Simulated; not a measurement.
CuSe: single-point calculation (part 1 of 2)

- system: CuSe (8 atoms in the cell)
- method: DFT PBE, scalar-relativistic, plane waves, PAW, spin-polarised

The structure was built on a prototype by a generator; it need not be a known phase. It belongs to a series of runs on one base structure; here: antiferromagnetic, doubled cell, propagation vector (0, 0, 1/2).

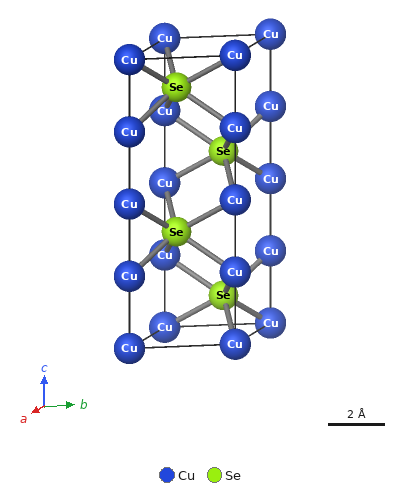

The input geometry (ball-and-stick view of the cell of the calculation, seen slightly off an axis). An atom can appear more than once, as a periodic image.

### Input
```yaml
crystal:
  lattice:
    - [3.8695289213, 0.0, 0.0]
    - [-1.9347644607, 3.3511103465, 0.0]
    - [0.0, 0.0, 10.6025775714]
  atoms:
    - { symbol: Cu, position: [0.0, 0.0, 0.0], spin: 1.0 }
    - { symbol: Cu, position: [0.0, 0.0, 0.25], spin: 1.0 }
    - { symbol: Se, position: [0.3333333333, 0.6666666667, 0.125] }
    - { symbol: Se, position: [0.6666666667, 0.3333333333, 0.375] }
    - { symbol: Cu, position: [0.0, 0.0, 0.5], spin: -1.0 }
    - { symbol: Cu, position: [0.0, 0.0, 0.75], spin: -1.0 }
    - { symbol: Se, position: [0.3333333333, 0.6666666667, 0.625] }
    - { symbol: Se, position: [0.6666666667, 0.3333333333, 0.875] }
basis:
  ecutwfc: 420
  ecutrho_ratio: 4
kpoints:
  mp_grid: { grid: [10, 10, 3] }
hamiltonian:
  xc: pbe
scf:
  occupations: { method: gaussian, width: 0.05 }
output:
  forces: true
  stress: true
  eigenvalues: true
  populations: true
  write_density: true
  write_potential: true
  elf: true
  volumetric_format: npy
magnetization:
  spin_polarized: true
```

Hardware: 2 threads of Arm Neoverse V1, 24 GiB of memory available, shared host.

Run as:
```bash
dft run input.yaml --threads 2 --pin off --max-ram 2662MiB --backend cpu --events-out ev --progress --plain --runs-dir out
```

### What the program printed
```
Engine: dft, aarch64-unknown-linux-gnu
Pseudopotentials: kind: paw
Pseudopotential: Cu, paw, valence charge 19, recommended cutoff 420 eV (normal), Cu.paw
Pseudopotential: Se, paw, valence charge 16, recommended cutoff 420 eV (normal), Se.paw
Functional definition: PBE
  parameter kappa = 0.804
  parameter beta = 0.06672455060314922
  exchange = pbe_x(kappa = kappa, mu = beta*pi^2/3)
  correlation = pbe_c(beta = beta)
Crystal: 8 atoms, lattice volume = 137.486 Å³
Basis set: ecut = 420 eV, 2687 PW (Γ), exchange–correlation on 54×54×144 points (8 copies of the dense FFT grid, shifted against one another)
Bands: 87, of which v1, the nominal top of the filled ones, is band 70 counted from 1 (69 counted from 0)
Symmetry: 12 space group operations
Space group: P-6m2 (ITA 187), of the structure as read, at distance tolerance 5.2e-5 Å
Magnetic group: BNS 187.214 (UNI 1444), of the structure as read, at distance tolerance 5.2e-5 Å
k-points: 28 of 300 (time reversal used)
Non-local potential: Cu, projectors of the file, l = 0: 3, l = 1: 2, l = 2: 3, l = 3: 1
Non-local potential: Se, projectors of the file, l = 0: 2, l = 1: 2, l = 2: 3, l = 3: 1
PAW form: soft (Blöchl's): semilocal exchange-correlation on the pseudo side does not see the compensation charge
PAW one-centre angular grid: Cu, 590 points (default); XC on 64 Gauss nodes
PAW one-centre angular grid: Se, 590 points (default); XC on 64 Gauss nodes
Initial density: superposition of atomic densities (chi_scale 0.1, normalization cell)
Starting moments: Σ|m| = 4 μB on 4 of 8 sites
Starting magnetic order: antiferromagnet; a translation exchanges its spin sublattices: spin-degenerate at every k-point
Initial wavefunctions: pseudopotential atomic-orbital guess
Functional: x = pbe(κ = 0.804, μ = 0.2195149727645171), c = pbe(β = 0.06672455060314922)
SCF iter   1: F=—  HF=-48381.668998 eV  |F-HF|=—  |Δ(HF+E_count)|=         —  Δρ=9.90e-2 (↑9.90e-2 ↓9.90e-2)  dr2=3.69e1  dr2_m=1.76e0  M=0.000 μB ∫|m|=2.317 μB  β_m=0.30  ethr=3.10e-3  ⟨swp⟩=4.4  Hψ=7743  notcnv=0  defer=44
preconditioner: auto → Resta (q_TF=auto, 2.737 Å⁻¹)  ε∞=8.7  [insulator: Δε(μ)=0.064 eV  Ē_g=9.439 eV  σ=0.050 eV  W_gap=0.60  n_scr=50 (ndim 8)  ℏωp=26.1 eV  f_vac=0.017  D(μ)=3.93/eV (n_scr^D=36)  ε∞_Penn≈8.7]
spin=Collinear: Resta preconditioning applied to the charge; magnetization (m = ρ↑ − ρ↓) channel mixes plain (no charge-response kernel on spin).
SCF iter   2: F=—  HF=-48378.095919 eV  |F-HF|=—  |Δ(HF+E_count)|=    3.57e0  Δρ=6.04e-2 (↑6.04e-2 ↓6.04e-2)  dr2=9.05e-1  dr2_m=3.96e0  M=0.000 μB ∫|m|=1.017 μB  β_m=0.30  ethr=3.10e-3  ⟨swp⟩=3.0  Hψ=5099  notcnv=0  defer=294
preconditioner: auto → Kerker (q_TF=auto, 2.737 Å⁻¹)  [metal: Δε(μ)=0.016 eV  Ē_g=10.402 eV  σ=0.050 eV  W_gap=0.18  n_scr=50 (ndim 8)  ℏωp=26.1 eV  f_vac=0.023  D(μ)=3.01/eV (n_scr^D=24)]
spin=Collinear: Kerker preconditioning applied to the charge; magnetization (m = ρ↑ − ρ↓) channel mixes plain (no charge-response kernel on spin).
SCF iter   3: F=—  HF=-48377.429794 eV  |F-HF|=—  |Δ(HF+E_count)|=   6.66e-1  Δρ=4.01e-2 (↑4.01e-2 ↓4.01e-2)  dr2=1.16e0  dr2_m=1.79e0  M=0.000 μB ∫|m|=1.088 μB  β_m=0.30  ethr=6.46e-4  ⟨swp⟩=3.0  Hψ=5080  notcnv=0  defer=290
SCF iter   4: F=—  HF=-48377.209306 eV  |F-HF|=—  |Δ(HF+E_count)|=   2.20e-1  Δρ=3.31e-2 (↑3.31e-2 ↓3.31e-2)  dr2=6.61e-2  dr2_m=1.35e0  M=0.000 μB ∫|m|=0.790 μB  β_m=0.30  ethr=6.46e-4  ⟨swp⟩=2.2  Hψ=3177  notcnv=0  defer=290
SCF iter   5: F=—  HF=-48377.376667 eV  |F-HF|=—  |Δ(HF+E_count)|=   1.67e-1  Δρ=2.79e-2 (↑2.79e-2 ↓2.79e-2)  dr2=3.83e-1  dr2_m=8.61e-1  M=0.000 μB ∫|m|=0.629 μB  β_m=0.30  ethr=4.72e-5  ⟨swp⟩=2.5  Hψ=4562  notcnv=0  defer=291
SCF iter   6: F=—  HF=-48377.388650 eV  |F-HF|=—  |Δ(HF+E_count)|=   1.20e-2  Δρ=1.98e-2 (↑1.98e-2 ↓1.98e-2)  dr2=4.44e-2  dr2_m=4.81e-1  M=0.000 μB ∫|m|=0.559 μB  β_m=0.30  ethr=4.72e-5  ⟨swp⟩=2.0  Hψ=3170  notcnv=0  defer=291
Mixer restart at iter 6: flushing history
spin-set hold released at iteration 6 (site moments contracting): the magnetisation degrees of freedom join the quasi-Newton model from the next iteration; the mixer history was flushed
SCF iter   7: F=—  HF=-48377.409411 eV  |F-HF|=—  |Δ(HF+E_count)|=   2.08e-2  Δρ=1.50e-2 (↑1.50e-2 ↓1.50e-2)  dr2=6.62e-3  dr2_m=2.83e-1  M=0.000 μB ∫|m|=0.485 μB  β_m=0.65  ethr=3.17e-5  ⟨swp⟩=2.0  Hψ=2757  notcnv=0  defer=291
SCF iter   8: F=—  HF=-48377.495822 eV  |F-HF|=—  |Δ(HF+E_count)|=   8.64e-2  Δρ=7.83e-3 (↑7.83e-3 ↓7.83e-3)  dr2=1.85e-1  dr2_m=8.46e-3  M=0.000 μB ∫|m|=0.179 μB  β_m=0.48  ethr=4.73e-6  ⟨swp⟩=3.0  Hψ=4830  notcnv=0  defer=291
SCF iter   9: F=—  HF=-48377.447754 eV  |F-HF|=—  |Δ(HF+E_count)|=   4.81e-2  Δρ=1.37e-3 (↑1.37e-3 ↓1.37e-3)  dr2=3.27e-3  dr2_m=1.06e-3  M=0.000 μB ∫|m|=0.137 μB  β_m=0.74  ethr=4.73e-6  ⟨swp⟩=2.6  Hψ=4864  notcnv=0  defer=291
SCF iter  10: F=—  HF=-48377.449081 eV  |F-HF|=—  |Δ(HF+E_count)|=   1.33e-3  Δρ=9.12e-4 (↑9.12e-4 ↓9.12e-4)  dr2=2.14e-3  dr2_m=2.96e-4  M=0.000 μB ∫|m|=0.078 μB  β_m=0.87  ethr=2.33e-6  ⟨swp⟩=1.6  Hψ=2544  notcnv=0  defer=290
SCF iter  11: F=—  HF=-48377.449210 eV  |F-HF|=—  |Δ(HF+E_count)|=   1.29e-4  Δρ=2.04e-4 (↑2.04e-4 ↓2.04e-4)  dr2=7.47e-5  dr2_m=2.33e-5  M=0.000 μB ∫|m|=0.022 μB  β_m=0.94  ethr=1.53e-6  ⟨swp⟩=2.0  Hψ=2987  notcnv=0  defer=290
SCF iter  12: F=—  HF=-48377.449269 eV  |F-HF|=—  |Δ(HF+E_count)|=   5.91e-5  Δρ=1.36e-4 (↑1.36e-4 ↓1.36e-4)  dr2=2.95e-5  dr2_m=1.45e-5  M=0.000 μB ∫|m|=0.014 μB  β_m=0.97  ethr=5.34e-8  ⟨swp⟩=2.0  Hψ=3014  notcnv=0  defer=290
SCF iter  13: F=—  HF=-48377.449282 eV  |F-HF|=—  |Δ(HF+E_count)|=   1.25e-5  Δρ=1.78e-5 (↑1.78e-5 ↓1.78e-5)  dr2=5.47e-7  dr2_m=2.20e-7  M=0.000 μB ∫|m|=0.002 μB  β_m=0.95  ethr=2.10e-8  ⟨swp⟩=2.0  Hψ=3362  notcnv=0  defer=290
SCF iter  14: F=—  HF=-48377.449282 eV  |F-HF|=—  |Δ(HF+E_count)|=   4.14e-7  Δρ=5.92e-6 (↑5.92e-6 ↓5.92e-6)  dr2=1.80e-7  dr2_m=6.95e-9  M=0.000 μB ∫|m|=0.000 μB  β_m=0.86  ethr=3.91e-10  ⟨swp⟩=2.0  Hψ=3666  notcnv=0  defer=290
SCF iter  15: F=—  HF=-48377.449282 eV  |F-HF|=—  |Δ(HF+E_count)|=   2.67e-8  Δρ=2.28e-6 (↑2.28e-6 ↓2.28e-6)  dr2=2.12e-8  dr2_m=3.18e-9  M=0.000 μB ∫|m|=0.000 μB  β_m=0.93  ethr=7.14e-11  ⟨swp⟩=13.9  Hψ=17852  notcnv=0
SCF iter  16: F=—  HF=-48377.449282 eV  |F-HF|=—  |Δ(HF+E_count)|=   1.71e-8  Δρ=1.19e-6 (↑1.19e-6 ↓1.19e-6)  dr2=5.31e-9  dr2_m=8.06e-10  M=0.000 μB ∫|m|=0.000 μB  β_m=0.97  ethr=1.52e-11  ⟨swp⟩=6.8  Hψ=12155  notcnv=0
SCF iter  17: F=-48377.449282 eV  HF=-48377.449282 eV  |F-HF|=1.08e-9  |Δ(HF+E_count)|=   3.34e-9  Δρ=4.48e-7 (↑4.48e-7 ↓4.48e-7)  dr2=7.93e-10  dr2_m=9.37e-11  M=0.000 μB ∫|m|=0.000 μB  ethr=3.79e-12  ⟨swp⟩=6.9  Hψ=11895  notcnv=0
SCF 1 converged in 17 iterations: F = -48377.449282 eV  dr2 = 7.93e-10
  greatest PAW one-centre occupation: 1.000 electrons in one spin orbital (limit 2), on the Cu atom at site 5 (counted from 0), in its partial waves of l = 0
```

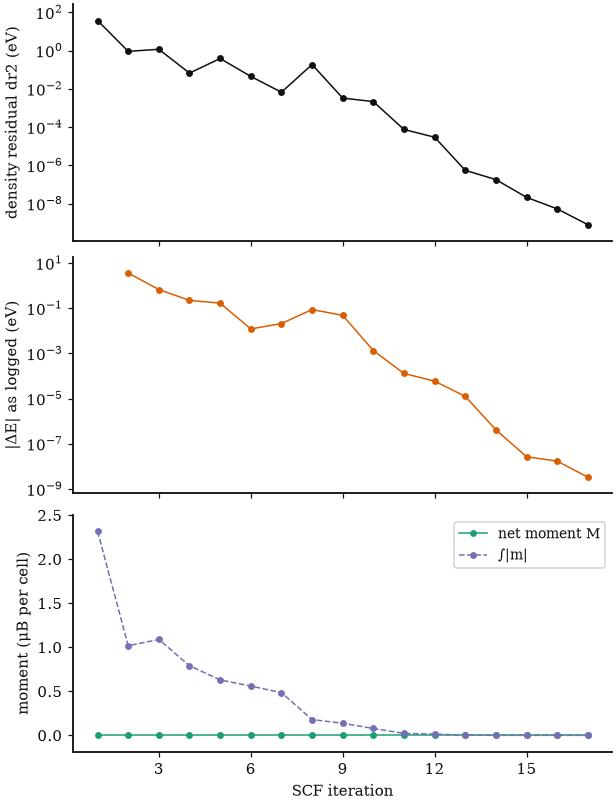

Convergence of the self-consistent field: density residual dr2, size of the energy change and magnetic moment against the SCF iteration. The residual falls unevenly and jumps up by a factor of two or more 2 times on the way down. The net moment stays at 0.0 μB per cell, and ∫|m| falls to zero.

```
WARN: the starting moments were not kept: the SCF closed with an absolute magnetisation of 3.9e-5 μB, where they sum to 4 μB in size (4 sites). That is at most 0.1 of that sum. Measured as dr2_m measures the in/out step, that magnetisation stands 1.9e-10 eV from none, at or under the dr2_threshold of 1.0e-7 eV: it is no larger than a step whose dr2_m would equal this threshold. The system may hold no moment; this SCF shows only that its start led to no more than that. To try another start: raise the starting moments (crystal.atoms[].spin, magnetization.per_species, magnetization.initial_magnetization, or on a non-collinear deck that types none of these the spinor_matrix: blocks that start its atoms; where the total moment is fixed, keep their sum and leave initial_magnetization as it is; typed ones take the place of any that the run laid by itself, positive ones on a crystal's lanthanoids without a Hubbard term where scf.initial_density.shell_occupations: [] is typed) or, if the notice of its spin-set hold's release reads "site moments contracting" or "site moments show no strong build", lengthen the hold (scf.mixing.spin_hold: { on: { confirm: 4 } }). Each may lead to a state that holds a moment. A second SCF, from the converged charge density, with the starting moments and any scf.initial_density.shell_occupations laid on it anew, would have followed, and was not run: the deck does not ask for one (magnetization.retry_lost_moments is false, the default). To let it run, set magnetization.retry_lost_moments: true and run the deck again, where that key's refused combinations let it; where memory then withholds it, that run's warning says so.
SCF converged after 17 iterations
Magnetization: 0.0000 μB (70.0000 up, 70.0000 down)
Absolute magnetization: 0.0000 μB (∫|ρ↑−ρ↓|, with the PAW one-centre terms)
Spin contamination: 0.0000 ħ² per cell (⟨S²⟩ above its minimum at these occupations)
Per-site moments (μB) at R_I (Å): [(-2.679673123313538e-6, 1.0715130057089026), (-2.679673123313538e-6, 1.0715130057089026), (-6.800623695182268e-6, 1.0715130057089026), (1.5561229250748171e-22, 1.0715130057089026), (2.6796731233135394e-6, 1.0715130057089026), (2.679673123313538e-6, 1.0715130057089026), (6.800623695182267e-6, 1.0715130057089026), (-1.8864875854351728e-22, 1.0715130057089026)]
Free energy (F): -48377.449282 eV
Harris-Foulkes:  -48377.449282 eV  (|F-HF|=1.08e-9)
Internal energy: -48377.443949 eV  (E = F + TS)
E sigma→0 (E₀):  -48377.446616 eV
Entropy (-TS):   -0.005333 eV (-0.667 meV/atom)
Fermi energy:    12.133738 eV
```

Cost: the PBE single point behind this (8 atoms in its input) took 49 s of wall time on 2 threads of Arm Neoverse V1. The machine was shared, so the time is rough. The program was a development build.
